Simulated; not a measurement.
# Run report: ZrH$_{4}$O$_{3}$F, molecular dynamics (part 1 of 4)

ZrH$_{4}$O$_{3}$F, multiplicity 2, computed with UKS B3LYP-D4/def2-SVP.

It belongs to a series of runs on one base structure; here: dynamics from the highest image of the converged band. Figures and captions count atoms from 1; the log counts them from 0 in places.

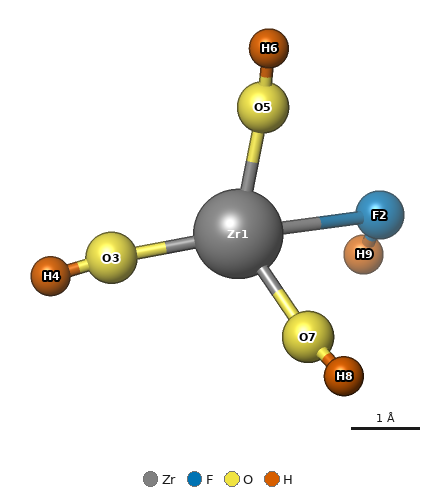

**Figure 1.** The starting structure (ball-and-stick view, seen at an oblique angle; atoms are numbered from 1 in the order of the input). Sticks mark near contacts. Bond lengths as drawn: F–H 0.94 Å, F–Zr 2.57 Å, H–O 0.96 Å and O–Zr 1.93 to 1.95 Å.

### Results in brief

- outcome: finished
- mean temperature over the second half: 139 K
- trajectory: 200 steps, 100 fs
- ensemble: nve
- temperature in the input: 300.0 K
- time step: 0.5 fs
- potential energy (last step): −10201.5847 eV
- mean-field energy (last step): −10201.3260 eV
- ⟨S²⟩ (last step): 0.751
- largest force (length of the vector) (last step): 1.635 eV/Å
- hardware: 4 threads of Arm Neoverse V2, 24 GiB of memory available, shared host
- wall time: 7.9 min (CPU time 30 min)
- peak memory: 0.34 GiB

### Notes

So short a trajectory is not equilibrated.

### Input file
```yaml
crystal:
  periodic: [false, false, false]
  atoms:
    - { symbol: Zr, position_ang: [0.105719, -0.152069, 0.012312] }
    - { symbol: F, position_ang: [-1.030971, 0.123412, 2.296327] }
    - { symbol: O, position_ang: [1.710082, -0.265003, -1.050386] }
    - { symbol: H, position_ang: [2.465937, -0.434899, -1.613725] }
    - { symbol: O, position_ang: [-0.753703, 1.574514, -0.211662] }
    - { symbol: H, position_ang: [-1.205942, 2.33684, -0.575866] }
    - { symbol: O, position_ang: [-0.720786, -1.902738, 0.213389] }
    - { symbol: H, position_ang: [-1.304671, -2.653902, 0.094879] }
    - { symbol: H, position_ang: [-0.357666, -0.274657, 2.812231] }
magnetization:
  spin_polarized: true
  initial_magnetization: 1
basis:
  gaussian: { orbitals: def2-SVP }
hamiltonian:
  xc: b3lyp
  dispersion: d4
md:
  timestep: 0.5
  n_steps: 200
  ensemble: nve
  temperature: 300.0
  initial_velocities: maxwell_boltzmann
  seed: 11720
```

Launched with:
```bash
dft run input.yaml --threads 4 --pin off --max-ram 5120MiB --backend cpu --events-out ev --progress --plain --runs-dir out
```

### Log
```
Engine: dft, aarch64-unknown-linux-gnu
Functional definition: B3LYP
  parameter a0 = 0.2
  parameter ax = 0.72
  parameter ac = 0.81
  exchange = (1 - a0 - ax)*slater_x + ax*b88_x + a0*exact_x
  correlation = (1 - ac)*vwn_rpa_c + ac*lyp_c
1130 factors; integrals over basis functions are off by at most 2.6e-4 eV
mean field evaluation 1: about -10184.6066 eV, gradient 6.9e1 eV
mean field evaluation 2: about -10070.8990 eV, gradient 1.7e2 eV
mean field evaluation 4: about -10201.1055 eV, gradient 8.7e0 eV
mean field evaluation 8: about -10201.4645 eV, gradient 4.5e-1 eV
mean field evaluation 16: about -10201.4655 eV, gradient 3.7e-4 eV
mean field -10201.46546791 eV, -374.8969411440 hartree, gradient 2.7e-5 eV, S^2 0.751192; 0 other end points of the search recorded, 0 dependent functions left out
the calculation of the forces begins
reference -10201.46580384 eV, -374.8969534894 hartree; 25, 24 occupied and 82, 83 virtual orbitals, 1130 factors
md step     0: t =     0.00 fs  T =   300.0 K  F+E_penalty+E_count = -10201.71389642 eV  E_kin = 0.271446 eV  conserved = -10201.44245042 eV  (33 SCF iters)
these checks for a lower state are left out or cut short: starts, cluster_reference, orbital_swaps, neighbouring_geometries, increment
1130 factors; integrals over basis functions are off by at most 2.6e-4 eV
mean field -10201.45604623 eV, -374.8965949039 hartree, gradient 1.8e-5 eV, S^2 0.751196; 0 other end points of the search recorded, 0 dependent functions left out
the calculation of the forces begins
reference -10201.45638225 eV, -374.8966072520 hartree; 25, 24 occupied and 82, 83 virtual orbitals, 1130 factors
md step     1: t =     0.50 fs  T =   289.9 K  F+E_penalty+E_count = -10201.70449146 eV  E_kin = 0.262301 eV  conserved = -10201.44219095 eV  (37 SCF iters, 3 dispersion substeps)
[... from here on the SCF iterations and repeated set-up lines of each step are left out, up to the last step ...]
md step     2: t =     1.00 fs  T =   264.0 K  F+E_penalty+E_count = -10201.68022646 eV  E_kin = 0.238875 eV  conserved = -10201.44135111 eV  (38 SCF iters, 3 dispersion substeps)
md step     3: t =     1.50 fs  T =   236.3 K  F+E_penalty+E_count = -10201.65422812 eV  E_kin = 0.213824 eV  conserved = -10201.44040418 eV  (37 SCF iters, 3 dispersion substeps)
md step     4: t =     2.00 fs  T =   222.1 K  F+E_penalty+E_count = -10201.64098460 eV  E_kin = 0.200995 eV  conserved = -10201.43998954 eV  (37 SCF iters, 3 dispersion substeps)
md step     5: t =     2.50 fs  T =   228.2 K  F+E_penalty+E_count = -10201.64682556 eV  E_kin = 0.206441 eV  conserved = -10201.44038451 eV  (37 SCF iters, 3 dispersion substeps)
md step     6: t =     3.00 fs  T =   248.2 K  F+E_penalty+E_count = -10201.66581878 eV  E_kin = 0.224558 eV  conserved = -10201.44126119 eV  (37 SCF iters, 3 dispersion substeps)
md step     7: t =     3.50 fs  T =   268.0 K  F+E_penalty+E_count = -10201.68451108 eV  E_kin = 0.242483 eV  conserved = -10201.44202849 eV  (37 SCF iters, 3 dispersion substeps)
md step     8: t =     4.00 fs  T =   274.6 K  F+E_penalty+E_count = -10201.69076510 eV  E_kin = 0.248461 eV  conserved = -10201.44230459 eV  (38 SCF iters, 3 dispersion substeps)
md step     9: t =     4.50 fs  T =   262.8 K  F+E_penalty+E_count = -10201.67984173 eV  E_kin = 0.237794 eV  conserved = -10201.44204755 eV  (38 SCF iters, 3 dispersion substeps)
md step    10: t =     5.00 fs  T =   236.5 K  F+E_penalty+E_count = -10201.65539482 eV  E_kin = 0.213964 eV  conserved = -10201.44143085 eV  (38 SCF iters, 3 dispersion substeps)
md step    11: t =     5.50 fs  T =   205.7 K  F+E_penalty+E_count = -10201.62688562 eV  E_kin = 0.186162 eV  conserved = -10201.44072340 eV  (39 SCF iters, 3 dispersion substeps)
md step    12: t =     6.00 fs  T =   182.4 K  F+E_penalty+E_count = -10201.60529189 eV  E_kin = 0.165071 eV  conserved = -10201.44022099 eV  (38 SCF iters, 3 dispersion substeps)
md step    13: t =     6.50 fs  T =   174.9 K  F+E_penalty+E_count = -10201.59838994 eV  E_kin = 0.158232 eV  conserved = -10201.44015805 eV  (39 SCF iters, 3 dispersion substeps)
md step    14: t =     7.00 fs  T =   184.0 K  F+E_penalty+E_count = -10201.60710060 eV  E_kin = 0.166507 eV  conserved = -10201.44059328 eV  (38 SCF iters, 3 dispersion substeps)
md step    15: t =     7.50 fs  T =   202.6 K  F+E_penalty+E_count = -10201.62464802 eV  E_kin = 0.183299 eV  conserved = -10201.44134951 eV  (38 SCF iters, 3 dispersion substeps)
md step    16: t =     8.00 fs  T =   218.1 K  F+E_penalty+E_count = -10201.63938129 eV  E_kin = 0.197309 eV  conserved = -10201.44207197 eV  (38 SCF iters, 3 dispersion substeps)
md step    17: t =     8.50 fs  T =   218.8 K  F+E_penalty+E_count = -10201.64033988 eV  E_kin = 0.197966 eV  conserved = -10201.44237431 eV  (36 SCF iters, 3 dispersion substeps)
md step    18: t =     9.00 fs  T =   200.3 K  F+E_penalty+E_count = -10201.62323042 eV  E_kin = 0.181205 eV  conserved = -10201.44202510 eV  (38 SCF iters, 3 dispersion substeps)
md step    19: t =     9.50 fs  T =   168.7 K  F+E_penalty+E_count = -10201.59380796 eV  E_kin = 0.152666 eV  conserved = -10201.44114198 eV  (37 SCF iters, 3 dispersion substeps)
md step    20: t =    10.00 fs  T =   138.8 K  F+E_penalty+E_count = -10201.56579693 eV  E_kin = 0.125555 eV  conserved = -10201.44024161 eV  (37 SCF iters, 3 dispersion substeps)
md step    21: t =    10.50 fs  T =   124.9 K  F+E_penalty+E_count = -10201.55294159 eV  E_kin = 0.113005 eV  conserved = -10201.43993698 eV  (39 SCF iters, 3 dispersion substeps)
md step    22: t =    11.00 fs  T =   132.1 K  F+E_penalty+E_count = -10201.55990496 eV  E_kin = 0.119485 eV  conserved = -10201.44042019 eV  (39 SCF iters, 3 dispersion substeps)
md step    23: t =    11.50 fs  T =   152.6 K  F+E_penalty+E_count = -10201.57940783 eV  E_kin = 0.138103 eV  conserved = -10201.44130442 eV  (37 SCF iters, 3 dispersion substeps)
md step    24: t =    12.00 fs  T =   172.2 K  F+E_penalty+E_count = -10201.59784088 eV  E_kin = 0.155825 eV  conserved = -10201.44201543 eV  (38 SCF iters, 3 dispersion substeps)
md step    25: t =    12.50 fs  T =   178.7 K  F+E_penalty+E_count = -10201.60390989 eV  E_kin = 0.161688 eV  conserved = -10201.44222185 eV  (38 SCF iters, 3 dispersion substeps)
md step    26: t =    13.00 fs  T =   168.1 K  F+E_penalty+E_count = -10201.59397987 eV  E_kin = 0.152062 eV  conserved = -10201.44191773 eV  (38 SCF iters, 3 dispersion substeps)
md step    27: t =    13.50 fs  T =   145.0 K  F+E_penalty+E_count = -10201.57249090 eV  E_kin = 0.131200 eV  conserved = -10201.44129059 eV  (37 SCF iters, 3 dispersion substeps)
md step    28: t =    14.00 fs  T =   119.9 K  F+E_penalty+E_count = -10201.54912168 eV  E_kin = 0.108511 eV  conserved = -10201.44061034 eV  (37 SCF iters, 3 dispersion substeps)
md step    29: t =    14.50 fs  T =   104.2 K  F+E_penalty+E_count = -10201.53446580 eV  E_kin = 0.094302 eV  conserved = -10201.44016356 eV  (38 SCF iters, 3 dispersion substeps)
md step    30: t =    15.00 fs  T =   105.3 K  F+E_penalty+E_count = -10201.53545807 eV  E_kin = 0.095294 eV  conserved = -10201.44016377 eV  (31 SCF iters, 3 dispersion substeps)
md step    31: t =    15.50 fs  T =   123.1 K  F+E_penalty+E_count = -10201.55204958 eV  E_kin = 0.111406 eV  conserved = -10201.44064323 eV  (31 SCF iters, 3 dispersion substeps)
md step    32: t =    16.00 fs  T =   149.6 K  F+E_penalty+E_count = -10201.57677318 eV  E_kin = 0.135366 eV  conserved = -10201.44140687 eV  (37 SCF iters, 3 dispersion substeps)
md step    33: t =    16.50 fs  T =   172.1 K  F+E_penalty+E_count = -10201.59784789 eV  E_kin = 0.155750 eV  conserved = -10201.44209828 eV  (38 SCF iters, 3 dispersion substeps)
md step    34: t =    17.00 fs  T =   179.5 K  F+E_penalty+E_count = -10201.60477492 eV  E_kin = 0.162430 eV  conserved = -10201.44234538 eV  (38 SCF iters, 3 dispersion substeps)
md step    35: t =    17.50 fs  T =   168.1 K  F+E_penalty+E_count = -10201.59408199 eV  E_kin = 0.152135 eV  conserved = -10201.44194683 eV  (37 SCF iters, 3 dispersion substeps)
md step    36: t =    18.00 fs  T =   145.0 K  F+E_penalty+E_count = -10201.57224027 eV  E_kin = 0.131185 eV  conserved = -10201.44105572 eV  (38 SCF iters, 3 dispersion substeps)
md step    37: t =    18.50 fs  T =   124.7 K  F+E_penalty+E_count = -10201.55304434 eV  E_kin = 0.112837 eV  conserved = -10201.44020744 eV  (36 SCF iters, 3 dispersion substeps)
md step    38: t =    19.00 fs  T =   120.9 K  F+E_penalty+E_count = -10201.54941515 eV  E_kin = 0.109427 eV  conserved = -10201.43998812 eV  (31 SCF iters, 3 dispersion substeps)
md step    39: t =    19.50 fs  T =   137.2 K  F+E_penalty+E_count = -10201.56471335 eV  E_kin = 0.124180 eV  conserved = -10201.44053294 eV  (30 SCF iters, 3 dispersion substeps)
md step    40: t =    20.00 fs  T =   165.0 K  F+E_penalty+E_count = -10201.59071116 eV  E_kin = 0.149290 eV  conserved = -10201.44142104 eV  (38 SCF iters, 3 dispersion substeps)
md step    41: t =    20.50 fs  T =   189.7 K  F+E_penalty+E_count = -10201.61371892 eV  E_kin = 0.171629 eV  conserved = -10201.44208977 eV  (37 SCF iters, 3 dispersion substeps)
md step    42: t =    21.00 fs  T =   199.9 K  F+E_penalty+E_count = -10201.62308809 eV  E_kin = 0.180848 eV  conserved = -10201.44224053 eV  (36 SCF iters, 3 dispersion substeps)
md step    43: t =    21.50 fs  T =   192.5 K  F+E_penalty+E_count = -10201.61607040 eV  E_kin = 0.174175 eV  conserved = -10201.44189502 eV  (38 SCF iters, 3 dispersion substeps)
md step    44: t =    22.00 fs  T =   173.0 K  F+E_penalty+E_count = -10201.59778319 eV  E_kin = 0.156525 eV  conserved = -10201.44125869 eV  (37 SCF iters, 3 dispersion substeps)
md step    45: t =    22.50 fs  T =   151.9 K  F+E_penalty+E_count = -10201.57807452 eV  E_kin = 0.137467 eV  conserved = -10201.44060789 eV  (37 SCF iters, 3 dispersion substeps)
md step    46: t =    23.00 fs  T =   140.2 K  F+E_penalty+E_count = -10201.56710146 eV  E_kin = 0.126884 eV  conserved = -10201.44021702 eV  (38 SCF iters, 3 dispersion substeps)
md step    47: t =    23.50 fs  T =   144.4 K  F+E_penalty+E_count = -10201.57094453 eV  E_kin = 0.130673 eV  conserved = -10201.44027185 eV  (31 SCF iters, 3 dispersion substeps)
md step    48: t =    24.00 fs  T =   163.5 K  F+E_penalty+E_count = -10201.58871106 eV  E_kin = 0.147934 eV  conserved = -10201.44077708 eV  (39 SCF iters, 3 dispersion substeps)
md step    49: t =    24.50 fs  T =   189.0 K  F+E_penalty+E_count = -10201.61252590 eV  E_kin = 0.170998 eV  conserved = -10201.44152771 eV  (38 SCF iters, 3 dispersion substeps)
md step    50: t =    25.00 fs  T =   208.5 K  F+E_penalty+E_count = -10201.63080258 eV  E_kin = 0.188626 eV  conserved = -10201.44217653 eV  (37 SCF iters, 3 dispersion substeps)
md step    51: t =    25.50 fs  T =   211.5 K  F+E_penalty+E_count = -10201.63371211 eV  E_kin = 0.191342 eV  conserved = -10201.44237029 eV  (38 SCF iters, 3 dispersion substeps)
md step    52: t =    26.00 fs  T =   195.3 K  F+E_penalty+E_count = -10201.61863437 eV  E_kin = 0.176705 eV  conserved = -10201.44192919 eV  (37 SCF iters, 3 dispersion substeps)
md step    53: t =    26.50 fs  T =   167.6 K  F+E_penalty+E_count = -10201.59271790 eV  E_kin = 0.151688 eV  conserved = -10201.44102986 eV  (38 SCF iters, 3 dispersion substeps)
md step    54: t =    27.00 fs  T =   143.3 K  F+E_penalty+E_count = -10201.56989990 eV  E_kin = 0.129682 eV  conserved = -10201.44021791 eV  (38 SCF iters, 3 dispersion substeps)
md step    55: t =    27.50 fs  T =   135.4 K  F+E_penalty+E_count = -10201.56256617 eV  E_kin = 0.122508 eV  conserved = -10201.44005781 eV  (31 SCF iters, 3 dispersion substeps)
md step    56: t =    28.00 fs  T =   146.5 K  F+E_penalty+E_count = -10201.57319140 eV  E_kin = 0.132552 eV  conserved = -10201.44063984 eV  (38 SCF iters, 3 dispersion substeps)
md step    57: t =    28.50 fs  T =   167.4 K  F+E_penalty+E_count = -10201.59296695 eV  E_kin = 0.151452 eV  conserved = -10201.44151502 eV  (34 SCF iters, 3 dispersion substeps)
md step    58: t =    29.00 fs  T =   183.7 K  F+E_penalty+E_count = -10201.60836437 eV  E_kin = 0.166236 eV  conserved = -10201.44212800 eV  (37 SCF iters, 3 dispersion substeps)
md step    59: t =    29.50 fs  T =   184.9 K  F+E_penalty+E_count = -10201.60955203 eV  E_kin = 0.167342 eV  conserved = -10201.44220995 eV  (37 SCF iters, 3 dispersion substeps)
md step    60: t =    30.00 fs  T =   169.1 K  F+E_penalty+E_count = -10201.59481576 eV  E_kin = 0.153002 eV  conserved = -10201.44181334 eV  (37 SCF iters, 3 dispersion substeps)
md step    61: t =    30.50 fs  T =   142.4 K  F+E_penalty+E_count = -10201.57003968 eV  E_kin = 0.128874 eV  conserved = -10201.44116527 eV  (37 SCF iters, 3 dispersion substeps)
md step    62: t =    31.00 fs  T =   115.7 K  F+E_penalty+E_count = -10201.54523117 eV  E_kin = 0.104686 eV  conserved = -10201.44054523 eV  (37 SCF iters, 3 dispersion substeps)
md step    63: t =    31.50 fs  T =    99.3 K  F+E_penalty+E_count = -10201.53005458 eV  E_kin = 0.089847 eV  conserved = -10201.44020759 eV  (38 SCF iters, 3 dispersion substeps)
md step    64: t =    32.00 fs  T =    98.9 K  F+E_penalty+E_count = -10201.52976708 eV  E_kin = 0.089464 eV  conserved = -10201.44030269 eV  (30 SCF iters, 3 dispersion substeps)
md step    65: t =    32.50 fs  T =   112.8 K  F+E_penalty+E_count = -10201.54285640 eV  E_kin = 0.102046 eV  conserved = -10201.44081026 eV  (37 SCF iters, 3 dispersion substeps)
md step    66: t =    33.00 fs  T =   132.5 K  F+E_penalty+E_count = -10201.56141775 eV  E_kin = 0.119892 eV  conserved = -10201.44152587 eV  (37 SCF iters, 3 dispersion substeps)
md step    67: t =    33.50 fs  T =   146.2 K  F+E_penalty+E_count = -10201.57443707 eV  E_kin = 0.132317 eV  conserved = -10201.44211999 eV  (37 SCF iters, 3 dispersion substeps)
md step    68: t =    34.00 fs  T =   144.5 K  F+E_penalty+E_count = -10201.57299771 eV  E_kin = 0.130739 eV  conserved = -10201.44225911 eV  (37 SCF iters, 3 dispersion substeps)
md step    69: t =    34.50 fs  T =   125.6 K  F+E_penalty+E_count = -10201.55540884 eV  E_kin = 0.113627 eV  conserved = -10201.44178155 eV  (38 SCF iters, 3 dispersion substeps)
md step    70: t =    35.00 fs  T =    97.9 K  F+E_penalty+E_count = -10201.52944013 eV  E_kin = 0.088554 eV  conserved = -10201.44088589 eV  (38 SCF iters, 3 dispersion substeps)
md step    71: t =    35.50 fs  T =    76.1 K  F+E_penalty+E_count = -10201.50899572 eV  E_kin = 0.068868 eV  conserved = -10201.44012789 eV  (38 SCF iters, 3 dispersion substeps)
md step    72: t =    36.00 fs  T =    72.5 K  F+E_penalty+E_count = -10201.50564328 eV  E_kin = 0.065599 eV  conserved = -10201.44004474 eV  (30 SCF iters, 3 dispersion substeps)
md step    73: t =    36.50 fs  T =    88.4 K  F+E_penalty+E_count = -10201.52067675 eV  E_kin = 0.080004 eV  conserved = -10201.44067300 eV  (39 SCF iters, 3 dispersion substeps)
md step    74: t =    37.00 fs  T =   113.8 K  F+E_penalty+E_count = -10201.54454197 eV  E_kin = 0.103010 eV  conserved = -10201.44153169 eV  (37 SCF iters, 3 dispersion substeps)
md step    75: t =    37.50 fs  T =   134.6 K  F+E_penalty+E_count = -10201.56388645 eV  E_kin = 0.121805 eV  conserved = -10201.44208171 eV  (37 SCF iters, 3 dispersion substeps)
md step    76: t =    38.00 fs  T =   141.1 K  F+E_penalty+E_count = -10201.56977005 eV  E_kin = 0.127674 eV  conserved = -10201.44209583 eV  (34 SCF iters, 3 dispersion substeps)
md step    77: t =    38.50 fs  T =   132.4 K  F+E_penalty+E_count = -10201.56146194 eV  E_kin = 0.119795 eV  conserved = -10201.44166660 eV  (37 SCF iters, 3 dispersion substeps)
md step    78: t =    39.00 fs  T =   115.2 K  F+E_penalty+E_count = -10201.54530474 eV  E_kin = 0.104263 eV  conserved = -10201.44104197 eV  (37 SCF iters, 3 dispersion substeps)
md step    79: t =    39.50 fs  T =    99.9 K  F+E_penalty+E_count = -10201.53091026 eV  E_kin = 0.090415 eV  conserved = -10201.44049486 eV  (37 SCF iters, 3 dispersion substeps)
md step    80: t =    40.00 fs  T =    95.7 K  F+E_penalty+E_count = -10201.52680333 eV  E_kin = 0.086559 eV  conserved = -10201.44024417 eV  (37 SCF iters, 3 dispersion substeps)
md step    81: t =    40.50 fs  T =   106.7 K  F+E_penalty+E_count = -10201.53690630 eV  E_kin = 0.096511 eV  conserved = -10201.44039487 eV  (37 SCF iters, 3 dispersion substeps)
md step    82: t =    41.00 fs  T =   130.4 K  F+E_penalty+E_count = -10201.55886192 eV  E_kin = 0.117958 eV  conserved = -10201.44090349 eV  (37 SCF iters, 3 dispersion substeps)
md step    83: t =    41.50 fs  T =   158.2 K  F+E_penalty+E_count = -10201.58476572 eV  E_kin = 0.143188 eV  conserved = -10201.44157806 eV  (37 SCF iters, 3 dispersion substeps)
md step    84: t =    42.00 fs  T =   179.2 K  F+E_penalty+E_count = -10201.60427247 eV  E_kin = 0.162152 eV  conserved = -10201.44212010 eV  (36 SCF iters, 3 dispersion substeps)
md step    85: t =    42.50 fs  T =   184.7 K  F+E_penalty+E_count = -10201.60932927 eV  E_kin = 0.167108 eV  conserved = -10201.44222126 eV  (36 SCF iters, 3 dispersion substeps)
md step    86: t =    43.00 fs  T =   173.7 K  F+E_penalty+E_count = -10201.59887890 eV  E_kin = 0.157142 eV  conserved = -10201.44173710 eV  (36 SCF iters, 3 dispersion substeps)
md step    87: t =    43.50 fs  T =   154.6 K  F+E_penalty+E_count = -10201.58079416 eV  E_kin = 0.139914 eV  conserved = -10201.44088027 eV  (36 SCF iters, 3 dispersion substeps)
md step    88: t =    44.00 fs  T =   141.6 K  F+E_penalty+E_count = -10201.56833784 eV  E_kin = 0.128133 eV  conserved = -10201.44020513 eV  (37 SCF iters, 3 dispersion substeps)
md step    89: t =    44.50 fs  T =   145.4 K  F+E_penalty+E_count = -10201.57176282 eV  E_kin = 0.131553 eV  conserved = -10201.44020972 eV  (37 SCF iters, 3 dispersion substeps)
md step    90: t =    45.00 fs  T =   165.9 K  F+E_penalty+E_count = -10201.59099267 eV  E_kin = 0.150119 eV  conserved = -10201.44087372 eV  (37 SCF iters, 3 dispersion substeps)
md step    91: t =    45.50 fs  T =   192.5 K  F+E_penalty+E_count = -10201.61589643 eV  E_kin = 0.174203 eV  conserved = -10201.44169393 eV  (37 SCF iters, 3 dispersion substeps)
md step    92: t =    46.00 fs  T =   211.7 K  F+E_penalty+E_count = -10201.63368086 eV  E_kin = 0.191521 eV  conserved = -10201.44215978 eV  (36 SCF iters, 3 dispersion substeps)
md step    93: t =    46.50 fs  T =   215.1 K  F+E_penalty+E_count = -10201.63668564 eV  E_kin = 0.194591 eV  conserved = -10201.44209422 eV  (36 SCF iters, 3 dispersion substeps)
md step    94: t =    47.00 fs  T =   203.1 K  F+E_penalty+E_count = -10201.62541264 eV  E_kin = 0.183783 eV  conserved = -10201.44163003 eV  (37 SCF iters, 3 dispersion substeps)
md step    95: t =    47.50 fs  T =   183.1 K  F+E_penalty+E_count = -10201.60674640 eV  E_kin = 0.165714 eV  conserved = -10201.44103227 eV  (33 SCF iters, 3 dispersion substeps)
```
